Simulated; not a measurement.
# HfN/AlN/NbN: conductance against the thickness of the layer, part 6 of 7

Aim: the conductance of HfN/AlN/NbN junctions as the barrier thickens. The lower electrode is HfN rock salt(111), the upper one NbN rock salt(111); the barrier is AlN wurtzite(0001) (whole bilayers). In the first transport cell, after relaxation, the nearest pair of electrode and barrier is N–Al at 2.53 Å, at a slant, at the lower face and Nb–N at 2.09 Å, along the normal, at the upper one. All share a net of side 3.13 Å, which strains the lower electrode by -2.3 %, the upper one by +0.1 % and the barrier by +0.0 %, against typed lattice constants near PBE's. The first steps treat the bulk electrodes alone.

PBE DFT, plane waves, PAW files (the session's first sound run).

So far, transmission at the Fermi level (a spin, zone mean): step 5 (transmission over a wide range of energy) 1.3e-4; step 6 (conductance on a fine mesh, atomic planes in the barrier 4, gap between the …) 0.0255; step 7 (conductance on a fine mesh, 38 atoms) 1.3e-4. Also channels of the lower lead: step 5 1.29; step 7 1.24.

### Step 8. Conductance on a fine mesh, atomic planes in the barrier 12, gap between the electrodes 17.02 Å

Level of this step: PBE DFT, plane waves, PAW files; ballistic transmission by layer matching between semi-infinite leads.

System of this step: HfN/AlN/NbN. The cell holds 42 atoms: 21 N, 7 Hf, 6 Al and 8 Nb. Cell: a = 3.130 Å, b = 3.130 Å, c = 67.543 Å, α = 90.0°, β = 90.0°, γ = 120.0°. Regions: left electrode, 15 atoms (8 N and 7 Hf); barrier, 12 atoms (6 N and 6 Al); right electrode, 15 atoms (8 Nb and 7 N). Vacuum lies along c.

Barrier layers are added or taken out in the middle, and the relaxed faces stay.

Input file input.yaml:

```yaml
crystal:
  lattice:
    - [3.13, 0.0, 0.0]
    - [-1.565, 2.7106595138, 0.0]
    - [0.0, 0.0, 67.5428542786]
  atoms:
    - { symbol: "N", position: [0.66666667, 0.33333333, 0.1036379063] }
    - { symbol: Hf, position: [0.0, 0.0, 0.1235537934] }
    - { symbol: "N", position: [0.33333333, 0.66666667, 0.1434696806] }
    - { symbol: Hf, position: [0.66666667, 0.33333333, 0.1633855677] }
    - { symbol: "N", position: [0.0, 0.0, 0.1833014549] }
    - { symbol: Hf, position: [0.33333333, 0.66666667, 0.203217342] }
    - { symbol: "N", position: [0.66666667, 0.33333333, 0.2231332292] }
    - { symbol: Hf, position: [0.0, 0.0, 0.2430491163] }
    - { symbol: "N", position: [0.33333333, 0.66666667, 0.2629650035] }
    - { symbol: Hf, position: [0.66666667, 0.33333333, 0.2828808906] }
    - { symbol: "N", position: [0.0, 0.0, 0.3027967778] }
    - { symbol: Hf, position: [0.33333333, 0.66666667, 0.322712665] }
    - { symbol: "N", position: [0.66666667, 0.33333333, 0.3426285521] }
    - { symbol: Hf, position: [0.0, 0.0, 0.3625444393] }
    - { symbol: "N", position: [0.33333333, 0.66666667, 0.3799752647] }
    - { symbol: "N", position: [0.66666667, 0.33333333, 0.4156111617] }
    - { symbol: Al, position: [0.0, 0.0, 0.406196035] }
    - { symbol: "N", position: [0.0, 0.0, 0.4529056357] }
    - { symbol: Al, position: [0.66666667, 0.33333333, 0.4436340251] }
    - { symbol: "N", position: [0.66666667, 0.33333333, 0.4901809148] }
    - { symbol: Al, position: [0.0, 0.0, 0.4809326805] }
    - { symbol: "N", position: [0.0, 0.0, 0.5269812557] }
    - { symbol: Al, position: [0.66666667, 0.33333333, 0.5177096451] }
    - { symbol: "N", position: [0.66666667, 0.33333333, 0.5642565348] }
    - { symbol: Al, position: [0.0, 0.0, 0.5550083006] }
    - { symbol: "N", position: [0.0, 0.0, 0.6010568757] }
    - { symbol: Al, position: [0.66666667, 0.33333333, 0.5923447449] }
    - { symbol: Nb, position: [0.0, 0.0, 0.6319534373] }
    - { symbol: "N", position: [0.33333333, 0.66666667, 0.6511478907] }
    - { symbol: Nb, position: [0.66666667, 0.33333333, 0.6700105217] }
    - { symbol: "N", position: [0.0, 0.0, 0.6888731527] }
    - { symbol: Nb, position: [0.33333333, 0.66666667, 0.7077357837] }
    - { symbol: "N", position: [0.66666667, 0.33333333, 0.7265984147] }
    - { symbol: Nb, position: [0.0, 0.0, 0.7454610457] }
    - { symbol: "N", position: [0.33333333, 0.66666667, 0.7643236767] }
    - { symbol: Nb, position: [0.66666667, 0.33333333, 0.7831863077] }
    - { symbol: "N", position: [0.0, 0.0, 0.8020489387] }
    - { symbol: Nb, position: [0.33333333, 0.66666667, 0.8209115697] }
    - { symbol: "N", position: [0.66666667, 0.33333333, 0.8397742007] }
    - { symbol: Nb, position: [0.0, 0.0, 0.8586368317] }
    - { symbol: "N", position: [0.33333333, 0.66666667, 0.8774994627] }
    - { symbol: Nb, position: [0.66666667, 0.33333333, 0.8963620937] }
kpoints:
  mp_grid: { grid: [12, 12, 1] }
scf:
  occupations: { method: fermi_dirac, width: 0.1 }
  max_iter: 150
hamiltonian:
  xc: pbe
output:
  transmission:
    kmesh: [30, 30]
    e_range: [-0.26, 0.27]
    de: 0.0375
    leads: [[6, 8], [34, 36]]
```

Launch:

```console
dft run input.yaml --threads 4 --pin off --max-ram 12288MiB --backend cpu --events-out ev --progress --plain --runs-dir out
```

Numbers of over 12 decimals in the logs are rounded to 6 here.

Output:

```text
[...]
Crystal: 42 atoms, lattice volume = 573.058 Å³
Basis set: ecut = 420 eV, 11109 PW (Γ)
Bands: 247, of which v1, the nominal top of the filled ones, is band 205 counted from 1 (204 counted from 0)
Symmetry: 6 space group operations
[...]
k-points: 19 of 144 (time reversal used)
[...]
channels       : 1.240000e0 a spin
[...]
slowest decay  : 0.1590 /Å at (0.3333, 0.3000)
[...]
filled         : 8.5 meV under the level at which it is neutral
    channels       : 1.815556e0 a spin
[...]
slowest decay  : 0.0063 /Å at (0.2667, 0.1667)
  junction   : crystal 0 to crystal 1, 16.26 to 50.23 Å
    transmission   : 1.287892e-5 a spin
[...]
resistance     : 7.9785e1 Ω µm² beyond half of each lead's own
[key lines of the parts left out:]
SCF converged after 14 iterations
Free energy (F): -157805.895093 eV
Fermi energy:    13.354818 eV
```

The job ended after 5.7 min (4 threads of Arm Neoverse V1, shared host; peak memory 4 GiB; 21 min of CPU time).

One spin. The transmission, zone mean by energy, zero at the Fermi level:

```csv
energy (eV),"transmission, zone mean"
-0.260,7.1e-6
-0.223,6.7e-6
-0.185,6.7e-6
-0.147,7.2e-6
-0.110,8.7e-6
-0.072,1.1e-5
-0.035,1.3e-5
0.003,1.3e-5
0.040,1.4e-5
0.077,2.0e-5
0.115,2.6e-5
0.152,2.7e-5
0.190,4.0e-5
0.228,4.3e-5
0.265,2.6e-5
```

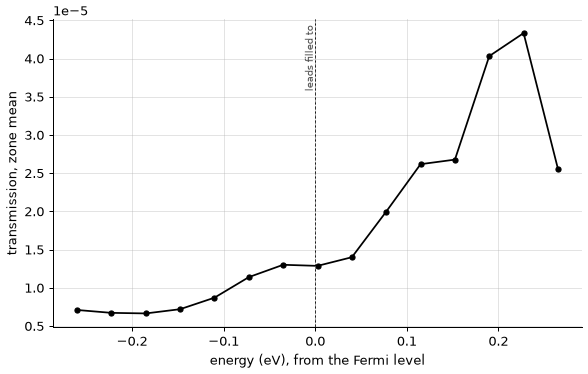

Transmission, zone mean against energy.

G = 1.3e10 S/m² (1/G = 79.8 Ω µm²), 0.11 times the step before of this kind. The largest error estimate is 119 %, from the leads' potential steps. In the worse lead the potential repeats within 80 meV, which the program flags as too much for a lead, so G carries that doubt.

### Step 9. Conductance on a fine mesh, atomic planes in the barrier 16, gap between the electrodes 22.02 Å

System of this step: HfN/AlN/NbN. The cell holds 46 atoms: 23 N, 7 Hf, 8 Al and 8 Nb. Cell: a = 3.130 Å, b = 3.130 Å, c = 72.546 Å, α = 90.0°, β = 90.0°, γ = 120.0°. Regions: left electrode, 15 atoms (8 N and 7 Hf); barrier, 16 atoms (8 N and 8 Al); right electrode, 15 atoms (8 Nb and 7 N). Vacuum lies along c.

Barrier layers are added or taken out in the middle, and the relaxed faces stay.

Input file input.yaml:

```yaml
crystal:
  lattice:
    - [3.13, 0.0, 0.0]
    - [-1.565, 2.7106595138, 0.0]
    - [0.0, 0.0, 72.5461330872]
  atoms:
    - { symbol: "N", position: [0.66666667, 0.33333333, 0.0964903256] }
    - { symbol: Hf, position: [0.0, 0.0, 0.1150326766] }
    - { symbol: "N", position: [0.33333333, 0.66666667, 0.1335750276] }
    - { symbol: Hf, position: [0.66666667, 0.33333333, 0.1521173786] }
    - { symbol: "N", position: [0.0, 0.0, 0.1706597296] }
    - { symbol: Hf, position: [0.33333333, 0.66666667, 0.1892020806] }
    - { symbol: "N", position: [0.66666667, 0.33333333, 0.2077444316] }
    - { symbol: Hf, position: [0.0, 0.0, 0.2262867826] }
    - { symbol: "N", position: [0.33333333, 0.66666667, 0.2448291336] }
    - { symbol: Hf, position: [0.66666667, 0.33333333, 0.2633714846] }
    - { symbol: "N", position: [0.0, 0.0, 0.2819138356] }
    - { symbol: Hf, position: [0.33333333, 0.66666667, 0.3004561866] }
    - { symbol: "N", position: [0.66666667, 0.33333333, 0.3189985376] }
    - { symbol: Hf, position: [0.0, 0.0, 0.3375408887] }
    - { symbol: "N", position: [0.33333333, 0.66666667, 0.3537695648] }
    - { symbol: "N", position: [0.66666667, 0.33333333, 0.386947766] }
    - { symbol: Al, position: [0.0, 0.0, 0.378181971] }
    - { symbol: "N", position: [0.0, 0.0, 0.4216701573] }
    - { symbol: Al, position: [0.66666667, 0.33333333, 0.4130379806] }
    - { symbol: "N", position: [0.66666667, 0.33333333, 0.4563746776] }
    - { symbol: Al, position: [0.0, 0.0, 0.447764265] }
    - { symbol: "N", position: [0.0, 0.0, 0.4906370146] }
    - { symbol: Al, position: [0.66666667, 0.33333333, 0.4820048379] }
    - { symbol: "N", position: [0.66666667, 0.33333333, 0.5253415349] }
    - { symbol: Al, position: [0.0, 0.0, 0.5167311223] }
    - { symbol: "N", position: [0.0, 0.0, 0.5596038719] }
    - { symbol: Al, position: [0.66666667, 0.33333333, 0.5509716952] }
    - { symbol: "N", position: [0.66666667, 0.33333333, 0.5943083922] }
    - { symbol: Al, position: [0.0, 0.0, 0.5856979796] }
    - { symbol: "N", position: [0.0, 0.0, 0.6285707292] }
    - { symbol: Al, position: [0.66666667, 0.33333333, 0.6204594467] }
    - { symbol: Nb, position: [0.0, 0.0, 0.6573364521] }
    - { symbol: "N", position: [0.33333333, 0.66666667, 0.6752071244] }
    - { symbol: Nb, position: [0.66666667, 0.33333333, 0.692768859] }
    - { symbol: "N", position: [0.0, 0.0, 0.7103305936] }
    - { symbol: Nb, position: [0.33333333, 0.66666667, 0.7278923282] }
    - { symbol: "N", position: [0.66666667, 0.33333333, 0.7454540628] }
    - { symbol: Nb, position: [0.0, 0.0, 0.7630157975] }
    - { symbol: "N", position: [0.33333333, 0.66666667, 0.7805775321] }
    - { symbol: Nb, position: [0.66666667, 0.33333333, 0.7981392667] }
    - { symbol: "N", position: [0.0, 0.0, 0.8157010013] }
    - { symbol: Nb, position: [0.33333333, 0.66666667, 0.833262736] }
    - { symbol: "N", position: [0.66666667, 0.33333333, 0.8508244706] }
    - { symbol: Nb, position: [0.0, 0.0, 0.8683862052] }
    - { symbol: "N", position: [0.33333333, 0.66666667, 0.8859479398] }
    - { symbol: Nb, position: [0.66666667, 0.33333333, 0.9035096744] }
kpoints:
  mp_grid: { grid: [12, 12, 1] }
scf:
  occupations: { method: fermi_dirac, width: 0.1 }
  max_iter: 150
hamiltonian:
  xc: pbe
output:
  transmission:
    kmesh: [30, 30]
    e_range: [-0.26, 0.27]
    de: 0.0375
    leads: [[6, 8], [38, 40]]
```

Output:

```text
[...]
Crystal: 46 atoms, lattice volume = 615.508 Å³
Basis set: ecut = 420 eV, 11931 PW (Γ)
Bands: 259, of which v1, the nominal top of the filled ones, is band 213 counted from 1 (212 counted from 0)
Symmetry: 6 space group operations
[...]
k-points: 19 of 144 (time reversal used)
[...]
channels       : 1.240000e0 a spin
[...]
slowest decay  : 0.1590 /Å at (0.3333, 0.3000)
[...]
filled         : 9.0 meV under the level at which it is neutral
    channels       : 1.815556e0 a spin
[...]
slowest decay  : 0.0063 /Å at (0.2667, 0.1667)
  junction   : crystal 0 to crystal 1, 16.26 to 55.48 Å
    transmission   : 1.833213e-7 a spin
[...]
resistance     : 5.5463e3 Ω µm² beyond half of each lead's own
[key lines of the parts left out:]
SCF converged after 13 iterations
Free energy (F): -159654.381961 eV
Fermi energy:    13.022192 eV
```

The job ended after 6.7 min (4 threads; peak memory 4.4 GiB).

One spin. The transmission, zone mean by energy, zero at the Fermi level:

```csv
energy (eV),"transmission, zone mean"
-0.260,7.0e-8
-0.223,6.5e-8
-0.185,7.1e-8
-0.147,8.7e-8
-0.110,1.1e-7
-0.072,1.5e-7
-0.035,1.8e-7
0.003,1.8e-7
0.040,2.0e-7
0.077,3.3e-7
0.115,4.4e-7
0.152,4.5e-7
0.190,7.0e-7
0.228,7.5e-7
0.265,4.1e-7
```

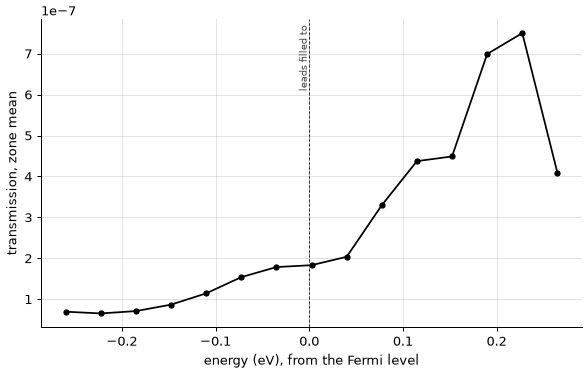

Transmission, zone mean, plotted against energy.

G = 1.8e8 S/m² (1/G = 5546 Ω µm²), 0.014 times the step before of this kind. The largest error estimate is 135 %, from the leads' potential steps. In the worse lead the potential repeats within 80 meV, which the program flags as too much for a lead, so G carries that doubt.

### Step 10. Side by side

Times are for 4 threads of Arm Neoverse V1, shared host. The runs compared:

```csv
no.,gap between the electrodes (Å),junction conductance (S/m²),resistance-area product beyond the leads (Ω um²),time,memory (GiB)
1,7.01,2.37e13,0.04150,4.3 min,3.2
2,12.02,1.16e11,8.586,4.9 min,3.6
3,17.02,1.25e10,79.78,5.7 min,4.0
4,22.02,1.80e8,5546,6.7 min,4.4
```

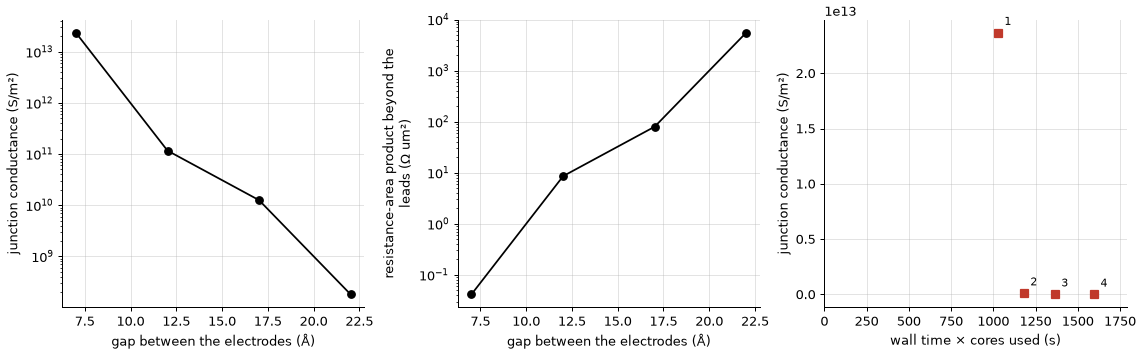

The series as plots; the last panel sets the first result against cost, with the runs numbered as in the table.

The runs together. Transmission, zone mean against energy, zero at the Fermi level:

```csv
energy (eV),7.01,12.02,17.02,22.02
-0.260,0.0180,1.5e-4,7.1e-6,7.0e-8
-0.223,0.0175,1.5e-4,6.7e-6,6.5e-8
-0.185,0.0175,1.5e-4,6.7e-6,7.1e-8
-0.147,0.0182,1.4e-4,7.2e-6,8.7e-8
-0.110,0.0204,1.5e-4,8.7e-6,1.1e-7
-0.072,0.0232,1.4e-4,1.1e-5,1.5e-7
-0.035,0.0254,1.3e-4,1.3e-5,1.8e-7
0.003,0.0255,1.3e-4,1.3e-5,1.8e-7
0.040,0.0255,1.2e-4,1.4e-5,2.0e-7
0.077,0.0310,1.2e-4,2.0e-5,3.3e-7
0.115,0.0383,1.2e-4,2.6e-5,4.4e-7
0.152,0.0372,1.2e-4,2.7e-5,4.5e-7
0.190,0.0453,1.4e-4,4.0e-5,7.0e-7
0.228,0.0455,1.5e-4,4.3e-5,7.5e-7
0.265,0.0361,1.2e-4,2.6e-5,4.1e-7
```

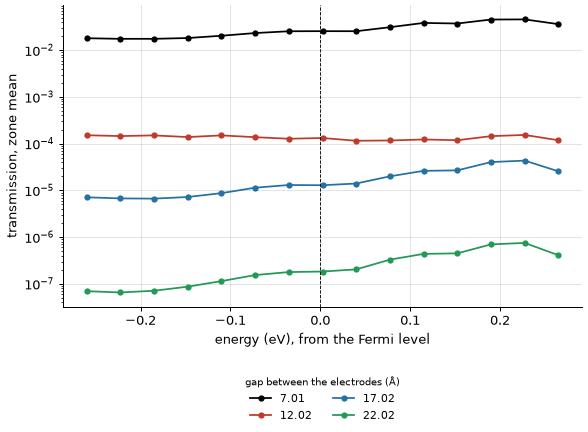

Transmission, zone mean against energy.

### Step 11. Decay with thickness

This step: Fit of the logarithm of the conductance against the barrier's thickness, from PBE DFT, plane waves, PAW files.

No new run: the logarithm is fitted against the thickness.

This step gave:

- decay constant of the conductance: 0.75 Å⁻¹
- r.m.s. misfit of ln G: 0.63

From the end points alone, β = ln(2.37e+13 / 1.8e+08) / 15.01 Å = 11.79 / 15.01 Å = 0.79 Å⁻¹. One end point carries an error estimate of 135 %; a factor of 2.4 on it would move β by 0.06 Å⁻¹.

(Part 6 of 7 ends here.)

[Logs are printed without paths, hosts, clocks, repeated set-up lines and the standing remarks that a program may print on its own settings, such as how far it seeks lower states.]

[Hosts, paths, dates, database ids (printed as entryN), source tags and the programs' standing remarks are cut or masked in the printed files.]
